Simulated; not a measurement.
## Molecular dynamics of WHF5 (part 1 of 2)

WHF5, computed with RHF/def2-SVP.

It belongs to a series of runs on one base structure; here: dynamics from the start. Figures and captions count atoms from 1; the log counts them from 0 in places.

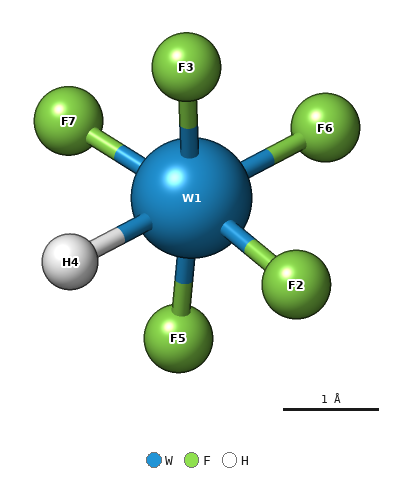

The input geometry (ball-and-stick view, seen at a tilt; atoms are numbered from 1 in the order of the input). Sticks mark near contacts. Bond lengths as drawn: F–W 1.82 to 1.88 Å and H–W 1.71 Å.

Input
```yaml
crystal:
  periodic: [false, false, false]
  atoms:
    - { symbol: W, position_ang: [0.0, -0.066652, 0.0] }
    - { symbol: F, position_ang: [0.0, 0.060931, 1.814264] }
    - { symbol: F, position_ang: [1.814264, 0.060931, 0.0] }
    - { symbol: H, position_ang: [0.0, 1.638821, 0.0] }
    - { symbol: F, position_ang: [-1.814264, 0.060931, 0.0] }
    - { symbol: F, position_ang: [0.0, -1.945892, 0.0] }
    - { symbol: F, position_ang: [0.0, 0.060931, -1.814264] }
basis:
  gaussian: { orbitals: def2-SVP }
hamiltonian:
  xc: hf
md:
  timestep: 1.0
  n_steps: 100
  ensemble: nvt_langevin
  temperature: 500.0
  initial_velocities: maxwell_boltzmann
  seed: 922535
  friction: 0.001
  masses: [{ species: H, mass: 2.014 }]
```

Hardware: 1 thread of Intel Xeon @ 2.50GHz (Skylake/Cascade Lake), 32 GiB of memory available, shared host.

Run as:
```bash
dft run input.yaml --threads 1 --pin off --max-ram 2048MiB --backend cpu --events-out ev --progress --plain --runs-dir out
```

Output
```
Engine: dft, x86_64-unknown-linux-gnu
Functional definition: HF
  exchange = exact_x
  correlation = 0
1099 factors; integrals over basis functions are off by at most 3.0e-4 eV
mean field evaluation 1: about -15333.7682 eV, gradient 7.2e1 eV
mean field evaluation 2: about -15333.9728 eV, gradient 7.3e1 eV
mean field evaluation 4: about -15343.5480 eV, gradient 3.3e0 eV
mean field evaluation 8: about -15343.6309 eV, gradient 4.4e-1 eV
mean field evaluation 16: about -15343.6316 eV, gradient 2.2e-5 eV
mean field -15343.63163823 eV, -563.8680624181 hartree, gradient 2.2e-5 eV, S^2 0.000000; 0 other end points of the search recorded, 0 dependent functions left out
the calculation of the forces begins
reference -15343.63163823 eV, -563.8680624181 hartree; 30, 30 occupied and 77, 77 virtual orbitals, 1099 factors
md step     0: t =     0.00 fs  T =   428.6 K  F+E_penalty+E_count = -15343.63163823 eV  E_kin = 0.387780 eV  (41 SCF iters)
these checks for a lower state are left out or cut short: starts, cluster_reference, orbital_swaps, neighbouring_geometries, increment
1099 factors; integrals over basis functions are off by at most 3.1e-4 eV
mean field -15343.62872912 eV, -563.8679555102 hartree, gradient 2.2e-5 eV, S^2 0.000000; 0 other end points of the search recorded, 0 dependent functions left out
the calculation of the forces begins
reference -15343.62872912 eV, -563.8679555102 hartree; 30, 30 occupied and 77, 77 virtual orbitals, 1099 factors
md step     1: t =     1.00 fs  T =   445.9 K  F+E_penalty+E_count = -15343.62872912 eV  E_kin = 0.403469 eV  (46 SCF iters)
[... from here on the SCF iterations and repeated set-up lines of each step are left out, up to the last step ...]
md step     2: t =     2.00 fs  T =   442.8 K  F+E_penalty+E_count = -15343.62002011 eV  E_kin = 0.400636 eV  (46 SCF iters)
md step     3: t =     3.00 fs  T =   425.8 K  F+E_penalty+E_count = -15343.60693134 eV  E_kin = 0.385269 eV  (46 SCF iters)
md step     4: t =     4.00 fs  T =   410.4 K  F+E_penalty+E_count = -15343.59173768 eV  E_kin = 0.371382 eV  (46 SCF iters)
md step     5: t =     5.00 fs  T =   405.9 K  F+E_penalty+E_count = -15343.57545781 eV  E_kin = 0.367245 eV  (46 SCF iters)
md step     6: t =     6.00 fs  T =   372.4 K  F+E_penalty+E_count = -15343.55967121 eV  E_kin = 0.336961 eV  (46 SCF iters)
md step     7: t =     7.00 fs  T =   340.3 K  F+E_penalty+E_count = -15343.54561656 eV  E_kin = 0.307940 eV  (46 SCF iters)
md step     8: t =     8.00 fs  T =   328.2 K  F+E_penalty+E_count = -15343.53434023 eV  E_kin = 0.296952 eV  (46 SCF iters)
md step     9: t =     9.00 fs  T =   319.0 K  F+E_penalty+E_count = -15343.52654162 eV  E_kin = 0.288671 eV  (46 SCF iters)
md step    10: t =    10.00 fs  T =   307.2 K  F+E_penalty+E_count = -15343.52163198 eV  E_kin = 0.277968 eV  (46 SCF iters)
md step    11: t =    11.00 fs  T =   317.4 K  F+E_penalty+E_count = -15343.51945960 eV  E_kin = 0.287204 eV  (47 SCF iters)
md step    12: t =    12.00 fs  T =   317.5 K  F+E_penalty+E_count = -15343.51998486 eV  E_kin = 0.287249 eV  (46 SCF iters)
md step    13: t =    13.00 fs  T =   318.3 K  F+E_penalty+E_count = -15343.52317906 eV  E_kin = 0.287962 eV  (47 SCF iters)
md step    14: t =    14.00 fs  T =   316.1 K  F+E_penalty+E_count = -15343.52866705 eV  E_kin = 0.286016 eV  (47 SCF iters)
md step    15: t =    15.00 fs  T =   331.5 K  F+E_penalty+E_count = -15343.53636867 eV  E_kin = 0.299936 eV  (47 SCF iters)
md step    16: t =    16.00 fs  T =   337.9 K  F+E_penalty+E_count = -15343.54623423 eV  E_kin = 0.305737 eV  (47 SCF iters)
md step    17: t =    17.00 fs  T =   352.8 K  F+E_penalty+E_count = -15343.55712528 eV  E_kin = 0.319195 eV  (72 SCF iters)
md step    18: t =    18.00 fs  T =   359.3 K  F+E_penalty+E_count = -15343.56845007 eV  E_kin = 0.325102 eV  (45 SCF iters)
md step    19: t =    19.00 fs  T =   380.9 K  F+E_penalty+E_count = -15343.57917720 eV  E_kin = 0.344612 eV  (43 SCF iters)
md step    20: t =    20.00 fs  T =   391.0 K  F+E_penalty+E_count = -15343.58787714 eV  E_kin = 0.353823 eV  (45 SCF iters)
md step    21: t =    21.00 fs  T =   395.3 K  F+E_penalty+E_count = -15343.59299802 eV  E_kin = 0.357689 eV  (45 SCF iters)
md step    22: t =    22.00 fs  T =   394.0 K  F+E_penalty+E_count = -15343.59338421 eV  E_kin = 0.356542 eV  (44 SCF iters)
md step    23: t =    23.00 fs  T =   391.3 K  F+E_penalty+E_count = -15343.58918766 eV  E_kin = 0.354020 eV  (44 SCF iters)
md step    24: t =    24.00 fs  T =   371.1 K  F+E_penalty+E_count = -15343.58083844 eV  E_kin = 0.335740 eV  (46 SCF iters)
md step    25: t =    25.00 fs  T =   370.0 K  F+E_penalty+E_count = -15343.56896825 eV  E_kin = 0.334825 eV  (47 SCF iters)
md step    26: t =    26.00 fs  T =   351.1 K  F+E_penalty+E_count = -15343.55489295 eV  E_kin = 0.317688 eV  (47 SCF iters)
md step    27: t =    27.00 fs  T =   344.5 K  F+E_penalty+E_count = -15343.54032316 eV  E_kin = 0.311730 eV  (46 SCF iters)
md step    28: t =    28.00 fs  T =   316.2 K  F+E_penalty+E_count = -15343.52666132 eV  E_kin = 0.286082 eV  (46 SCF iters)
md step    29: t =    29.00 fs  T =   299.8 K  F+E_penalty+E_count = -15343.51461075 eV  E_kin = 0.271232 eV  (46 SCF iters)
md step    30: t =    30.00 fs  T =   284.4 K  F+E_penalty+E_count = -15343.50513111 eV  E_kin = 0.257343 eV  (46 SCF iters)
md step    31: t =    31.00 fs  T =   272.4 K  F+E_penalty+E_count = -15343.49785997 eV  E_kin = 0.246487 eV  (46 SCF iters)
md step    32: t =    32.00 fs  T =   272.6 K  F+E_penalty+E_count = -15343.49326957 eV  E_kin = 0.246649 eV  (47 SCF iters)
md step    33: t =    33.00 fs  T =   276.7 K  F+E_penalty+E_count = -15343.49293418 eV  E_kin = 0.250409 eV  (46 SCF iters)
md step    34: t =    34.00 fs  T =   286.0 K  F+E_penalty+E_count = -15343.49643968 eV  E_kin = 0.258785 eV  (46 SCF iters)
md step    35: t =    35.00 fs  T =   288.2 K  F+E_penalty+E_count = -15343.50269360 eV  E_kin = 0.260765 eV  (46 SCF iters)
md step    36: t =    36.00 fs  T =   299.1 K  F+E_penalty+E_count = -15343.51090122 eV  E_kin = 0.270610 eV  (46 SCF iters)
md step    37: t =    37.00 fs  T =   301.8 K  F+E_penalty+E_count = -15343.52073385 eV  E_kin = 0.273101 eV  (47 SCF iters)
md step    38: t =    38.00 fs  T =   322.9 K  F+E_penalty+E_count = -15343.53139174 eV  E_kin = 0.292152 eV  (46 SCF iters)
md step    39: t =    39.00 fs  T =   346.4 K  F+E_penalty+E_count = -15343.54170629 eV  E_kin = 0.313470 eV  (46 SCF iters)
md step    40: t =    40.00 fs  T =   372.3 K  F+E_penalty+E_count = -15343.55043477 eV  E_kin = 0.336902 eV  (47 SCF iters)
md step    41: t =    41.00 fs  T =   382.4 K  F+E_penalty+E_count = -15343.55671706 eV  E_kin = 0.346028 eV  (46 SCF iters)
md step    42: t =    42.00 fs  T =   379.4 K  F+E_penalty+E_count = -15343.56028124 eV  E_kin = 0.343269 eV  (46 SCF iters)
md step    43: t =    43.00 fs  T =   384.8 K  F+E_penalty+E_count = -15343.56103186 eV  E_kin = 0.348157 eV  (47 SCF iters)
md step    44: t =    44.00 fs  T =   380.2 K  F+E_penalty+E_count = -15343.55930492 eV  E_kin = 0.344005 eV  (47 SCF iters)
md step    45: t =    45.00 fs  T =   362.1 K  F+E_penalty+E_count = -15343.55585256 eV  E_kin = 0.327626 eV  (46 SCF iters)
md step    46: t =    46.00 fs  T =   375.1 K  F+E_penalty+E_count = -15343.55113092 eV  E_kin = 0.339393 eV  (47 SCF iters)
md step    47: t =    47.00 fs  T =   365.2 K  F+E_penalty+E_count = -15343.54532284 eV  E_kin = 0.330480 eV  (47 SCF iters)
md step    48: t =    48.00 fs  T =   363.1 K  F+E_penalty+E_count = -15343.53863484 eV  E_kin = 0.328512 eV  (47 SCF iters)
md step    49: t =    49.00 fs  T =   363.1 K  F+E_penalty+E_count = -15343.53151339 eV  E_kin = 0.328553 eV  (73 SCF iters)
md step    50: t =    50.00 fs  T =   362.1 K  F+E_penalty+E_count = -15343.52470634 eV  E_kin = 0.327668 eV  (47 SCF iters)
md step    51: t =    51.00 fs  T =   353.5 K  F+E_penalty+E_count = -15343.51909851 eV  E_kin = 0.319859 eV  (47 SCF iters)
md step    52: t =    52.00 fs  T =   350.2 K  F+E_penalty+E_count = -15343.51468164 eV  E_kin = 0.316863 eV  (47 SCF iters)
md step    53: t =    53.00 fs  T =   354.3 K  F+E_penalty+E_count = -15343.51201688 eV  E_kin = 0.320621 eV  (47 SCF iters)
md step    54: t =    54.00 fs  T =   347.3 K  F+E_penalty+E_count = -15343.51218962 eV  E_kin = 0.314226 eV  (47 SCF iters)
md step    55: t =    55.00 fs  T =   344.0 K  F+E_penalty+E_count = -15343.51506095 eV  E_kin = 0.311215 eV  (46 SCF iters)
md step    56: t =    56.00 fs  T =   350.6 K  F+E_penalty+E_count = -15343.52075805 eV  E_kin = 0.317199 eV  (46 SCF iters)
md step    57: t =    57.00 fs  T =   351.5 K  F+E_penalty+E_count = -15343.52934556 eV  E_kin = 0.318084 eV  (46 SCF iters)
md step    58: t =    58.00 fs  T =   358.1 K  F+E_penalty+E_count = -15343.54025434 eV  E_kin = 0.324012 eV  (47 SCF iters)
md step    59: t =    59.00 fs  T =   371.1 K  F+E_penalty+E_count = -15343.55276915 eV  E_kin = 0.335805 eV  (47 SCF iters)
md step    60: t =    60.00 fs  T =   377.9 K  F+E_penalty+E_count = -15343.56611179 eV  E_kin = 0.341973 eV  (46 SCF iters)
md step    61: t =    61.00 fs  T =   402.4 K  F+E_penalty+E_count = -15343.57995864 eV  E_kin = 0.364074 eV  (46 SCF iters)
md step    62: t =    62.00 fs  T =   414.5 K  F+E_penalty+E_count = -15343.59392601 eV  E_kin = 0.375031 eV  (46 SCF iters)
md step    63: t =    63.00 fs  T =   418.6 K  F+E_penalty+E_count = -15343.60733274 eV  E_kin = 0.378773 eV  (46 SCF iters)
md step    64: t =    64.00 fs  T =   416.8 K  F+E_penalty+E_count = -15343.61950804 eV  E_kin = 0.377093 eV  (45 SCF iters)
md step    65: t =    65.00 fs  T =   425.7 K  F+E_penalty+E_count = -15343.63005551 eV  E_kin = 0.385183 eV  (47 SCF iters)
md step    66: t =    66.00 fs  T =   430.0 K  F+E_penalty+E_count = -15343.63808782 eV  E_kin = 0.389087 eV  (46 SCF iters)
md step    67: t =    67.00 fs  T =   446.6 K  F+E_penalty+E_count = -15343.64314895 eV  E_kin = 0.404049 eV  (46 SCF iters)
md step    68: t =    68.00 fs  T =   445.0 K  F+E_penalty+E_count = -15343.64484084 eV  E_kin = 0.402659 eV  (46 SCF iters)
md step    69: t =    69.00 fs  T =   435.2 K  F+E_penalty+E_count = -15343.64272843 eV  E_kin = 0.393786 eV  (45 SCF iters)
md step    70: t =    70.00 fs  T =   427.2 K  F+E_penalty+E_count = -15343.63721720 eV  E_kin = 0.386550 eV  (45 SCF iters)
md step    71: t =    71.00 fs  T =   431.6 K  F+E_penalty+E_count = -15343.62874576 eV  E_kin = 0.390498 eV  (45 SCF iters)
md step    72: t =    72.00 fs  T =   421.4 K  F+E_penalty+E_count = -15343.61867500 eV  E_kin = 0.381255 eV  (46 SCF iters)
md step    73: t =    73.00 fs  T =   401.5 K  F+E_penalty+E_count = -15343.60809804 eV  E_kin = 0.363327 eV  (45 SCF iters)
md step    74: t =    74.00 fs  T =   393.4 K  F+E_penalty+E_count = -15343.59758056 eV  E_kin = 0.355995 eV  (46 SCF iters)
md step    75: t =    75.00 fs  T =   381.9 K  F+E_penalty+E_count = -15343.58808758 eV  E_kin = 0.345524 eV  (46 SCF iters)
md step    76: t =    76.00 fs  T =   377.0 K  F+E_penalty+E_count = -15343.58097788 eV  E_kin = 0.341120 eV  (46 SCF iters)
md step    77: t =    77.00 fs  T =   370.0 K  F+E_penalty+E_count = -15343.57829389 eV  E_kin = 0.334744 eV  (46 SCF iters)
md step    78: t =    78.00 fs  T =   370.0 K  F+E_penalty+E_count = -15343.57935668 eV  E_kin = 0.334764 eV  (46 SCF iters)
md step    79: t =    79.00 fs  T =   361.6 K  F+E_penalty+E_count = -15343.58332431 eV  E_kin = 0.327161 eV  (46 SCF iters)
md step    80: t =    80.00 fs  T =   363.1 K  F+E_penalty+E_count = -15343.59030490 eV  E_kin = 0.328524 eV  (45 SCF iters)
md step    81: t =    81.00 fs  T =   355.7 K  F+E_penalty+E_count = -15343.59949715 eV  E_kin = 0.321846 eV  (72 SCF iters)
md step    82: t =    82.00 fs  T =   364.9 K  F+E_penalty+E_count = -15343.61021044 eV  E_kin = 0.330129 eV  (45 SCF iters)
md step    83: t =    83.00 fs  T =   371.3 K  F+E_penalty+E_count = -15343.62182211 eV  E_kin = 0.336003 eV  (46 SCF iters)
md step    84: t =    84.00 fs  T =   379.5 K  F+E_penalty+E_count = -15343.63341620 eV  E_kin = 0.343349 eV  (44 SCF iters)
md step    85: t =    85.00 fs  T =   380.1 K  F+E_penalty+E_count = -15343.64420619 eV  E_kin = 0.343948 eV  (45 SCF iters)
md step    86: t =    86.00 fs  T =   385.4 K  F+E_penalty+E_count = -15343.65291392 eV  E_kin = 0.348745 eV  (45 SCF iters)
md step    87: t =    87.00 fs  T =   401.1 K  F+E_penalty+E_count = -15343.65887961 eV  E_kin = 0.362892 eV  (45 SCF iters)
md step    88: t =    88.00 fs  T =   405.7 K  F+E_penalty+E_count = -15343.66209801 eV  E_kin = 0.367105 eV  (45 SCF iters)
md step    89: t =    89.00 fs  T =   400.2 K  F+E_penalty+E_count = -15343.66239330 eV  E_kin = 0.362104 eV  (45 SCF iters)
md step    90: t =    90.00 fs  T =   403.6 K  F+E_penalty+E_count = -15343.65974166 eV  E_kin = 0.365226 eV  (46 SCF iters)
md step    91: t =    91.00 fs  T =   396.3 K  F+E_penalty+E_count = -15343.65410793 eV  E_kin = 0.358608 eV  (46 SCF iters)
md step    92: t =    92.00 fs  T =   388.2 K  F+E_penalty+E_count = -15343.64653225 eV  E_kin = 0.351238 eV  (45 SCF iters)
md step    93: t =    93.00 fs  T =   393.1 K  F+E_penalty+E_count = -15343.63826311 eV  E_kin = 0.355688 eV  (45 SCF iters)
md step    94: t =    94.00 fs  T =   396.7 K  F+E_penalty+E_count = -15343.62895364 eV  E_kin = 0.358977 eV  (45 SCF iters)
md step    95: t =    95.00 fs  T =   382.7 K  F+E_penalty+E_count = -15343.61926752 eV  E_kin = 0.346252 eV  (45 SCF iters)
md step    96: t =    96.00 fs  T =   354.4 K  F+E_penalty+E_count = -15343.61111784 eV  E_kin = 0.320689 eV  (45 SCF iters)
md step    97: t =    97.00 fs  T =   348.2 K  F+E_penalty+E_count = -15343.60518241 eV  E_kin = 0.315080 eV  (45 SCF iters)
md step    98: t =    98.00 fs  T =   347.7 K  F+E_penalty+E_count = -15343.60220102 eV  E_kin = 0.314577 eV  (45 SCF iters)
```

Cost: the run behind this (7 atoms in its input) took 6 min of wall time on one thread of Intel Xeon Platinum 8259CL (Skylake/Cascade Lake). The machine was shared with other jobs. The program was a development build.
